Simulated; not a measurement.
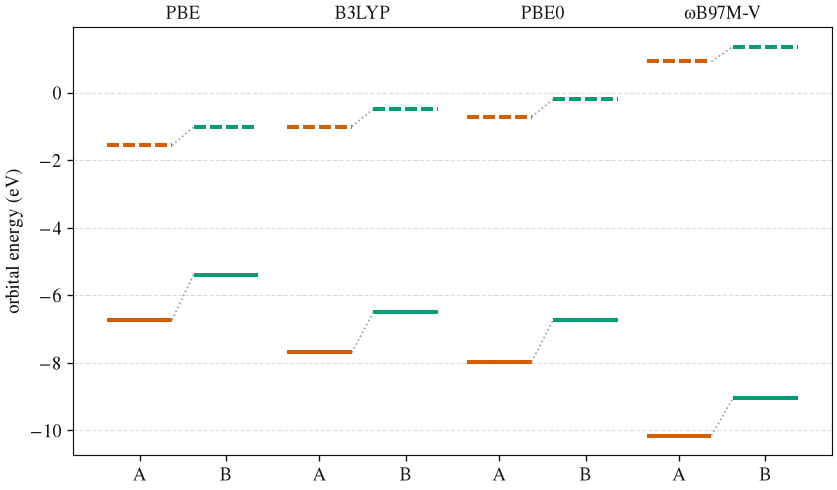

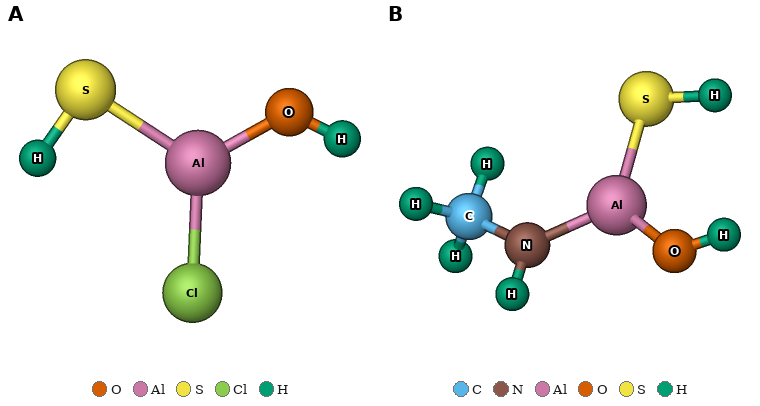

One change: A, AlH₂SOCl (SMILES [OH][Al]([SH])[Cl]), becomes B, CH₆AlNOS (SMILES C[NH][Al]([OH])[SH]). Cl on Al is replaced by CH₄N (bound through N). HOMO (solid) and LUMO (dashed) computed in def2-TZVPP at PBE0-D4/def2-TZVP geometries, both minima by their frequencies, gas phase. Empty levels above zero depend strongly on the basis.

What does the change do to HOMO and LUMO?

Answer. PBE: the HOMO rises by 1.34 eV, the LUMO rises by 0.55 eV, and the separation goes from 5.17 to 4.38 eV. B3LYP: the HOMO rises by 1.19 eV, the LUMO rises by 0.52 eV, and the separation goes from 6.69 to 6.01 eV. PBE0: the HOMO rises by 1.24 eV, the LUMO rises by 0.53 eV, and the separation goes from 7.25 to 6.54 eV. ωB97M-V: the HOMO rises by 1.10 eV, the LUMO rises by 0.43 eV, and the separation goes from 11.08 to 10.41 eV.

Do the functionals agree on the effect?

Answer. They agree on the direction for both levels; the HOMO shift lies between 1.10 and 1.34 eV and the LUMO shift between 0.43 and 0.55 eV, while the separations themselves differ by up to 6.0 eV between functionals.

Known limits of this run: one conformer of each flexible molecule.
